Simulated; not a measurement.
# ZrNb2C3: from a guess to a relaxed structure

Where does this trial cell of ZrNb2C3 go when cell and atoms are let free?

Computed with an electronic-structure code (DFT PBE, scalar-relativistic, plane waves, PAW, unless a step's input says otherwise).

## Step 1: The system as given

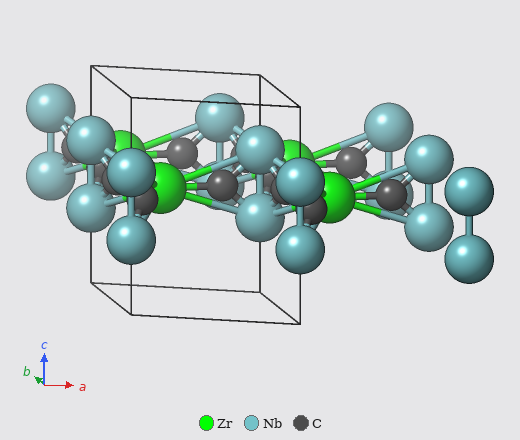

Start, viewed slightly off an axis; zirconium green, niobium teal, carbon dark grey. 2×2×1 cells are drawn. Atoms on the faces are drawn again on the opposite ones.

Coordinates:

```cif
data_structure
_symmetry_space_group_name_H-M 'P 1'
_symmetry_Int_Tables_number 1
_cell_length_a 4.6042
_cell_length_b 4.6042
_cell_length_c 5.7678
_cell_angle_alpha 90.000
_cell_angle_beta 90.000
_cell_angle_gamma 120.000
_cell_volume 105.89
loop_
_atom_site_label
_atom_site_type_symbol
_atom_site_fract_x
_atom_site_fract_y
_atom_site_fract_z
_atom_site_occupancy
Zr1 Zr 0.33333 0.66667 0.50000 1
Nb1 Nb 0.00000 0.00000 0.65542 1
Nb2 Nb 0.00000 0.00000 0.34458 1
C1 C 0.12648 0.87352 0.50000 1
C2 C 0.12648 0.25296 0.50000 1
C3 C 0.74704 0.87352 0.50000 1
```

Recipe of the guess: random cell by space group and Wyckoff sites (P-6m2, No. 187). Its size is a rough estimate.

## Step 2: A first look at the guess

The input, input.yaml:

```yaml
crystal:
  lattice:
    - [4.60419963, 0.0, 0.0]
    - [-2.30209981, 3.98735384, 0.0]
    - [0.0, 0.0, 5.76778869]
  atoms:
    - { symbol: Zr, position: [0.33333333, 0.66666667, 0.5] }
    - { symbol: Nb, position: [0.0, 0.0, 0.6554162] }
    - { symbol: Nb, position: [0.0, 0.0, 0.3445838] }
    - { symbol: C, position: [0.12648235, 0.87351765, 0.5] }
    - { symbol: C, position: [0.12648235, 0.25296469, 0.5] }
    - { symbol: C, position: [0.74703531, 0.87351765, 0.5] }
basis:
  ecutwfc: 420
kpoints:
  mp_grid: { grid: [6, 6, 4] }
hamiltonian:
  xc: pbe
scf:
  occupations: { method: gaussian, width: 0.1 }
  lower_state_search: "off"
output:
  forces: true
  stress: true
  eigenvalues: true
```

On the command line:

```console
$ dft run input.yaml --threads 1 --pin off --max-ram 2560MiB --backend cpu --events-out ev --progress --plain --runs-dir out
```

What it wrote, shortened:

```text
Warning: RAYON_NUM_THREADS=1 ignored (pool sized by the plan → 1); use --threads N
[...]
Pseudopotentials: kind: paw
Pseudopotential: Zr, paw, valence charge 12, recommended cutoff 420 eV (normal), Zr.paw
Pseudopotential: Nb, paw, valence charge 13, recommended cutoff 420 eV (normal), Nb.paw
Pseudopotential: C, paw, valence charge 4, recommended cutoff 420 eV (normal), C.paw
Functional definition: PBE
[...]
Crystal: 6 atoms, lattice volume = 105.888 Å³
Basis set: ecut = 420 eV, 2077 PW (Γ), exchange–correlation on 64×64×80 points (8 copies of the dense FFT grid, shifted against one another)
Bands: 31, of which v1, the nominal top of the filled ones, is band 25 counted from 1 (24 counted from 0)
Symmetry: 12 space group operations
[...]
SCF converged after 10 iterations
Free energy (F): -13953.351887 eV
[...]
E sigma→0 (E₀):  -13953.347595 eV
Entropy (-TS):   -0.008583 eV (-1.430 meV/atom)
Fermi energy:    9.743910 eV
[...]
--- Forces (eV/Å), atoms counted from 1 ---
  atom   1  Zr    -0.00000000    -0.00000000     0.00000000
  atom   2  Nb    -0.00000000     0.00000000   116.96405778
  atom   3  Nb     0.00000000     0.00000000  -116.96405778
  atom   4  C     48.35457294   -27.91752575    -0.00000000
  atom   5  C      0.00000004    55.83505143     0.00000000
  atom   6  C    -48.35457298   -27.91752568     0.00000000
[...]
--- Stress (GPa, compression-positive) ---
      251.500747      -0.000000      -0.000000
       -0.000000     251.500747      -0.000000
       -0.000000      -0.000000     312.514848
  P = ⅓ Tr σ = 271.8388 GPa (2718.388 kbar)
--- Band table (eV; the first three rows and the last of 21) ---
[...]
```

Wall time 8.6 s (1 thread of Intel Xeon at 2.70GHz, shared host); peak memory 0.38 GiB.

From the probe: pressure 271.8 GPa, largest force 116.96 eV/Å, gap on this mesh 0.01 eV. A guess like this is first relaxed loosely on the coarse mesh.

(Part 1 of 4 ends here.)
